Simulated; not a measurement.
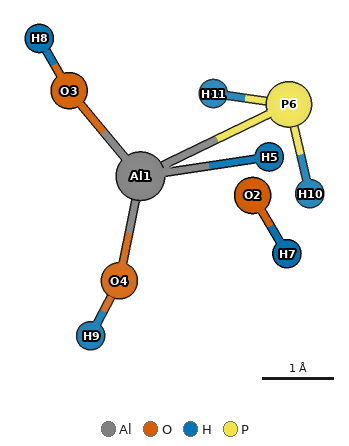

**Figure 1.** The structure as given in the input (ball-and-stick view, seen at a tilt; atoms are numbered from 1 in the order of the input). Sticks mark near contacts. Bond lengths as drawn: Al–H 1.87 Å, Al–O 1.64 Å, Al–P 2.66 Å, H–O 0.94 to 0.95 Å and H–P 1.40 Å.

**Geometry relaxation, with input and output: AlPH$_{6}$O$_{3}$ (part 1 of 2)**

- system: AlPH$_{6}$O$_{3}$
- method: RHF/def2-SVP

The input holds or restrains some coordinates. It belongs to a series of runs on one base structure; here: pulled along the bonds that form and break, towards end B. Figures and captions count atoms from 1; the log counts them from 0 in places.

Input file:
```yaml
crystal:
  periodic: [false, false, false]
  atoms:
    - { symbol: Al, position_ang: [0.0609, -0.5956, 0.3958] }
    - { symbol: O, position_ang: [1.4352, -0.2643, -1.2644] }
    - { symbol: O, position_ang: [0.8924, -0.8606, 1.7811] }
    - { symbol: O, position_ang: [-1.2787, -1.3169, -0.2279] }
    - { symbol: H, position_ang: [0.7724, 0.6974, -0.7517] }
    - { symbol: P, position_ang: [-0.2257, 2.0243, 0.0015] }
    - { symbol: H, position_ang: [1.1593, -0.3928, -2.1691] }
    - { symbol: H, position_ang: [1.5433, -0.9442, 2.4594] }
    - { symbol: H, position_ang: [-2.0299, -1.8692, -0.3823] }
    - { symbol: H, position_ang: [-1.2501, 1.782, -0.9147] }
    - { symbol: H, position_ang: [-1.0791, 1.7399, 1.0723] }
basis:
  gaussian: { orbitals: def2-SVP }
hamiltonian:
  xc: hf
relax:
  f_tol: 0.15
  max_steps: 25
  restrain:
    - { distance: [0, 5], at: 2.28, k: 30.0 }
    - { distance: [4, 1], at: 0.97, k: 30.0 }
    - { distance: [0, 1], at: 3.17, k: 30.0 }
    - { distance: [4, 5], at: 2.68, k: 30.0 }
output:
  orbitals: {}
```

Run on 2 threads of Arm Neoverse V1, 24 GiB of memory available, shared host.

Command:
```bash
dft run input.yaml --threads 2 --pin off --max-ram 3072MiB --backend cpu --events-out ev --progress --plain --runs-dir out
```

What the program printed:
```
The last accepted step is kept in [file] (removed where the run ends without a failure and the disk answers)
Engine: dft, aarch64-unknown-linux-gnu
Functional definition: HF
  exchange = exact_x
  correlation = 0
1089 factors; integrals over basis functions are off by at most 2.8e-4 eV
mean field evaluation 1: about -22046.8095 eV, gradient 5.7e1 eV
mean field evaluation 2: about -22046.8138 eV, gradient 5.7e1 eV
mean field evaluation 4: about -22053.1167 eV, gradient 3.3e0 eV
mean field evaluation 8: about -22053.1689 eV, gradient 2.0e-2 eV
mean field -22053.16856051 eV, -810.4389964240 hartree, gradient 1.4e-5 eV, S^2 0.000000; 0 other end points of the search recorded, 0 dependent functions left out
the calculation of the forces begins
reference -22053.16856051 eV, -810.4389964240 hartree; 29, 29 occupied and 79, 79 virtual orbitals, 1089 factors
relax step   1: F+E_penalty+E_count = -22053.16856051 eV  Δ(F+E_penalty+E_count) = +0.000e0 eV  max|allowed force component| = 2.454e0 eV/Å  E_restraint = 29.31863251 eV  max|allowed force component, restraints' pulls added| = 2.671e1 eV/Å  Δτ_max = 0.0000 Å  (27 SCF iters, accepted)
  distance Al 0 - P 5 = 2.6649 Å
  distance H 4 - O 1 = 1.2756 Å
  distance Al 0 - O 1 = 2.1805 Å
  distance H 4 - P 5 = 1.8232 Å
these checks for a lower state are left out or cut short: starts, cluster_reference, orbital_swaps, neighbouring_geometries, increment
1089 factors; integrals over basis functions are off by at most 4.2e-4 eV
mean field evaluation 16: about -22053.3029 eV, gradient 2.2e-5 eV
mean field -22053.30288745 eV, -810.4439328480 hartree, gradient 2.5e-5 eV, S^2 0.000000; 0 other end points of the search recorded, 0 dependent functions left out
[... from here on the field's lines of each further geometry are left out, up to the last ...]
relax step   2: F+E_penalty+E_count = -22053.30288745 eV  Δ(F+E_penalty+E_count) = -1.343e-1 eV  max|allowed force component| = 4.087e0 eV/Å  E_restraint = 14.88360221 eV  max|allowed force component, restraints' pulls added| = 1.789e1 eV/Å  Δτ_max = 0.1948 Å  (29 SCF iters, accepted)
relax step   3: F+E_penalty+E_count = -22053.77919424 eV  Δ(F+E_penalty+E_count) = -4.763e-1 eV  max|allowed force component| = 2.592e0 eV/Å  E_restraint = 5.91462808 eV  max|allowed force component, restraints' pulls added| = 9.058e0 eV/Å  Δτ_max = 0.1947 Å  (29 SCF iters, accepted)
relax step   4: F+E_penalty+E_count = -22053.95677835 eV  Δ(F+E_penalty+E_count) = -1.776e-1 eV  max|allowed force component| = 2.430e0 eV/Å  E_restraint = 0.96498856 eV  max|allowed force component, restraints' pulls added| = 5.371e0 eV/Å  Δτ_max = 0.1943 Å  (29 SCF iters, accepted)
relax step   5: F+E_penalty+E_count = -22054.37836113 eV  Δ(F+E_penalty+E_count) = -4.216e-1 eV  max|allowed force component| = 9.093e-1 eV/Å  E_restraint = 0.03965786 eV  max|allowed force component, restraints' pulls added| = 1.762e0 eV/Å  Δτ_max = 0.1954 Å  (30 SCF iters, accepted)
relax step   6: F+E_penalty+E_count = -22054.55464080 eV  Δ(F+E_penalty+E_count) = -1.763e-1 eV  max|allowed force component| = 1.328e0 eV/Å  E_restraint = 0.01782248 eV  max|allowed force component, restraints' pulls added| = 1.384e0 eV/Å  Δτ_max = 0.1948 Å  (29 SCF iters, accepted)
relax step   7: F+E_penalty+E_count = -22054.67601414 eV  Δ(F+E_penalty+E_count) = -1.214e-1 eV  max|allowed force component| = 1.362e0 eV/Å  E_restraint = 0.03535078 eV  max|allowed force component, restraints' pulls added| = 1.503e0 eV/Å  Δτ_max = 0.1939 Å  (30 SCF iters, accepted)
relax step   8: F+E_penalty+E_count = -22054.78770721 eV  Δ(F+E_penalty+E_count) = -1.117e-1 eV  max|allowed force component| = 9.265e-1 eV/Å  E_restraint = 0.01097452 eV  max|allowed force component, restraints' pulls added| = 7.944e-1 eV/Å  Δτ_max = 0.1999 Å  (29 SCF iters, accepted)
relax step   9: F+E_penalty+E_count = -22054.84458740 eV  Δ(F+E_penalty+E_count) = -5.688e-2 eV  max|allowed force component| = 5.896e-1 eV/Å  E_restraint = 0.00943646 eV  max|allowed force component, restraints' pulls added| = 4.532e-1 eV/Å  Δτ_max = 0.2000 Å  (29 SCF iters, accepted)
relax step  10: F+E_penalty+E_count = -22054.81306055 eV  Δ(F+E_penalty+E_count) = +3.153e-2 eV  max|allowed force component| = 1.380e0 eV/Å  E_restraint = 0.00883436 eV  max|allowed force component, restraints' pulls added| = 1.503e0 eV/Å  Δτ_max = 0.1920 Å  (29 SCF iters, rejected (line search))
relax step  11: F+E_penalty+E_count = -22054.88468456 eV  Δ(F+E_penalty+E_count) = -4.010e-2 eV  max|allowed force component| = 6.268e-1 eV/Å  E_restraint = 0.00953428 eV  max|allowed force component, restraints' pulls added| = 5.216e-1 eV/Å  Δτ_max = 0.0960 Å  (30 SCF iters, accepted)
relax step  12: F+E_penalty+E_count = -22054.92496721 eV  Δ(F+E_penalty+E_count) = -4.028e-2 eV  max|allowed force component| = 6.170e-1 eV/Å  E_restraint = 0.00902668 eV  max|allowed force component, restraints' pulls added| = 4.999e-1 eV/Å  Δτ_max = 0.1000 Å  (30 SCF iters, accepted)
relax step  13: F+E_penalty+E_count = -22054.96985737 eV  Δ(F+E_penalty+E_count) = -4.489e-2 eV  max|allowed force component| = 5.985e-1 eV/Å  E_restraint = 0.00827651 eV  max|allowed force component, restraints' pulls added| = 4.883e-1 eV/Å  Δτ_max = 0.1500 Å  (28 SCF iters, accepted)
the calculation of the forces begins
reference -22054.99458026 eV, -810.5061014122 hartree; 29, 29 occupied and 79, 79 virtual orbitals, 1089 factors
relax step  14: F+E_penalty+E_count = -22054.99458026 eV  Δ(F+E_penalty+E_count) = -2.472e-2 eV  max|allowed force component| = 5.248e-1 eV/Å  E_restraint = 0.01060955 eV  max|allowed force component, restraints' pulls added| = 1.227e-1 eV/Å  Δτ_max = 0.1292 Å  (30 SCF iters, accepted)
  distance Al 0 - P 5 = 2.3003 Å
  distance H 4 - O 1 = 0.9562 Å
  distance Al 0 - O 1 = 3.1613 Å
  distance H 4 - P 5 = 2.6853 Å
1089 factors; integrals over basis functions are off by at most 6.4e-4 eV
mean field evaluation 96: about -22054.9921 eV, gradient 8.1e-1 eV
```

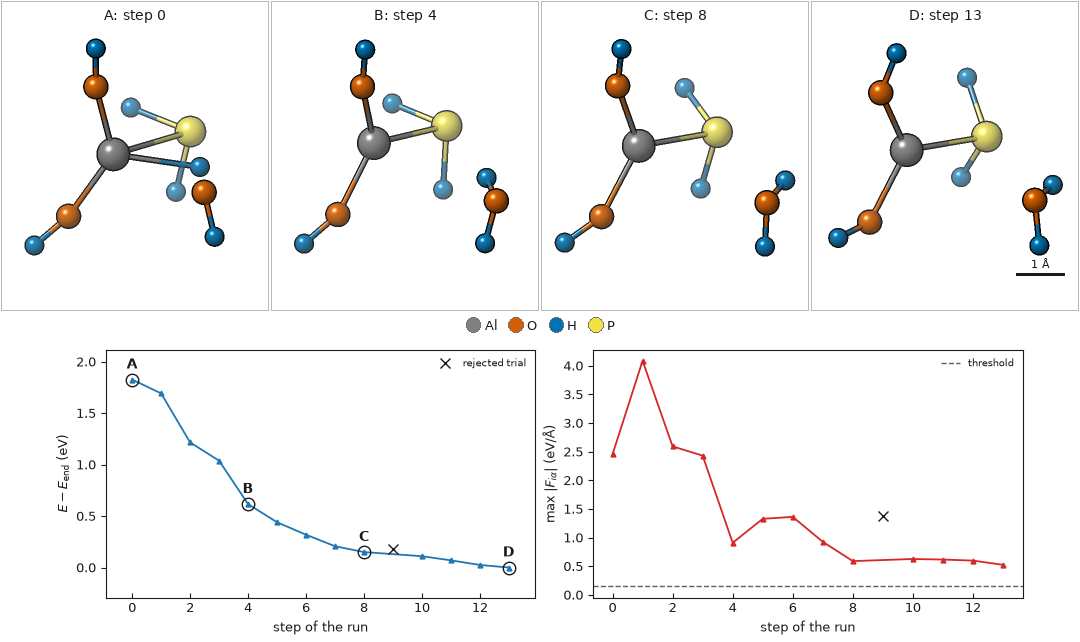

**Figure 2.** Frames of the restrained relaxation (ball-and-stick view, seen at a tilt) above the curves, on which the letters mark them (the first geometry is step 0 here and step 1 in the log).

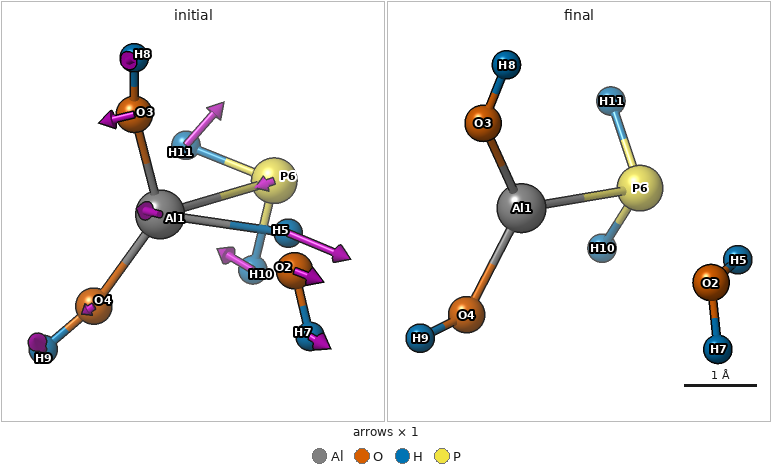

**Figure 3.** Before (left) and after (right) the restrained relaxation, at one scale (ball-and-stick view, seen at a tilt). The pink arrows give the displacements, at true length. Over 13 geometry steps the energy falls by 1.826 eV. Largest force component: 2.5 eV/Å at the start, 0.52 eV/Å at the end. The line search rejected the trial step at point 9 (counted from 0) and went back. The atom that moves furthest after the best rigid fit is H5 (1.08 Å). By element the largest moves are H 1.08 Å, Al 0.58 Å, O 0.56 Å, P 0.31 Å. Among the contacts that change: Al1–H5 1.869 → 3.171 Å, Al1–P6 2.665 → 2.300 Å, O2–H5 1.276 → 0.956 Å, Al1–O3 1.637 → 1.685 Å. New bonds form: O2–H5 (1.28 → 0.96 Å). Among the angles that change: Al1–O4–H9 165.0° → 128.6°, Al1–O3–H8 166.6° → 135.9°, Al1–P6–H11 75.7° → 99.7°. (Atoms are counted from 1 in the order of the input.)

```
mean field -22054.99458026 eV, -810.5061014122 hartree, gradient 1.5e-5 eV, S^2 0.000000; 1 other end points of the search recorded, 0 dependent functions left out
the calculation of the forces begins
reference -22054.99458026 eV, -810.5061014122 hartree; 29, 29 occupied and 79, 79 virtual orbitals, 1089 factors
Total energy: -22054.99458026 eV, -810.5061014122 hartree
Atom 0 at    -0.435011    -0.444219     0.656504 Å, force     0.205285    -0.460107    -0.061208 eV/Å
Atom 1 at     1.736986    -0.167101    -1.623675 Å, force    -0.280168     0.364462     0.226072 eV/Å
Atom 2 at     0.421435    -1.096302     1.952678 Å, force     0.017881     0.041287    -0.021647 eV/Å
Atom 3 at    -1.475032    -1.433823    -0.227996 Å, force    -0.003280    -0.002375    -0.013311 eV/Å
Atom 4 at     1.511722     0.758376    -1.539395 Å, force     0.206855    -0.447101    -0.128008 eV/Å
Atom 5 at    -0.406259     1.772558     0.042835 Å, force    -0.091788     0.524777    -0.019749 eV/Å
Atom 6 at     1.424960    -0.426998    -2.478315 Å, force     0.003857    -0.008487     0.012405 eV/Å
Atom 7 at     1.144729    -0.825021     2.487927 Å, force    -0.046238    -0.001660    -0.025176 eV/Å
Atom 8 at    -1.582835    -2.366748    -0.176017 Å, force    -0.010972    -0.044828     0.003730 eV/Å
Atom 9 at    -1.743077     1.857935    -0.400819 Å, force    -0.007305     0.003437     0.017720 eV/Å
Atom 10 at    -0.597616     2.371342     1.306272 Å, force     0.005873     0.030595     0.009171 eV/Å
Dipole moment:     0.019541     0.038358    -0.023216 e Å
```

Trajectory as extended XYZ (Å, eV, eV/Å), 14 frames, from step=1 to step=14:
```
11
Properties=species:S:1:pos:R:3:forces:R:3 step=1 energy=-22053.16856
Al    0.0609   -0.5956    0.3958    0.9805   0.7636  -1.6990
O     1.4352   -0.2643   -1.2644   -2.4541   1.3276   2.3467
O     0.8924   -0.8606    1.7811    0.5046  -0.2770   0.8831
O    -1.2787   -1.3169   -0.2279   -0.8473  -0.7051  -0.2236
H     0.7724    0.6974   -0.7517    1.7093  -1.0894  -1.3941
P    -0.2257    2.0243    0.0015    0.2844  -0.4289  -0.1246
H     1.1593   -0.3928   -2.1691   -0.0871   0.0032   0.4303
H     1.5433   -0.9442    2.4594   -0.4543   0.0744  -0.5723
H    -2.0299   -1.8692   -0.3823    0.6595   0.4050   0.2321
H    -1.2501    1.7820   -0.9147   -0.2919   0.1111  -0.4556
H    -1.0791    1.7399    1.0723   -0.0035  -0.1845   0.5770
11
Properties=species:S:1:pos:R:3:forces:R:3 step=2 energy=-22053.30289
Al   -0.0478   -0.5165    0.4975    0.4044   1.3247  -0.7585
O     1.5279   -0.2123   -1.3576   -2.4124   2.4875   4.0866
O     0.8869   -0.8662    1.7963    0.0869  -0.3246   0.4361
O    -1.2899   -1.3199   -0.2226   -0.2193  -0.3119  -0.0992
H     0.8834    0.5615   -0.8363    3.1189  -2.0946  -3.0385
P    -0.2880    2.0462    0.0651    1.4264  -0.9670  -1.0198
H     1.1535   -0.3955   -2.1881   -0.6834  -0.0909  -1.0289
H     1.5466   -0.9432    2.4549   -0.0864   0.0139  -0.1686
H    -2.0269   -1.8716   -0.3846    0.1225  -0.0266   0.0892
H    -1.2533    1.7833   -0.9171   -0.3413   0.1052  -0.1951
H    -1.0923    1.7341    1.0926   -1.4164  -0.1157   1.6968
11
Properties=species:S:1:pos:R:3:forces:R:3 step=3 energy=-22053.77919
Al   -0.1631   -0.4320    0.6050    0.4822   1.1196  -0.5148
O     1.6063   -0.1702   -1.4283   -1.0800   1.0045   2.1736
O     0.8863   -0.8721    1.7990   -0.3392  -0.2215   0.1376
O    -1.2920   -1.3206   -0.2200    0.0074  -0.0548   0.1113
H     1.0051    0.4532   -0.9431    1.9056  -0.6018  -1.7346
P    -0.3327    2.0367    0.1217    2.2651  -0.8621  -1.9973
H     1.1442   -0.3973   -2.2044   -0.4737  -0.2571  -0.8801
H     1.5474   -0.9418    2.4541    0.0066   0.0120  -0.0637
H    -2.0254   -1.8741   -0.3869    0.0413  -0.1035   0.0674
H    -1.2570    1.7843   -0.9161   -0.2951   0.1043   0.1083
H    -1.1189    1.7340    1.1191   -2.5202  -0.1396   2.5924
```

Run time: the run behind this (11 atoms in its input) took 22 s on 2 threads of Arm Neoverse V1. The machine was shared, so the time is rough. The program was a development build.
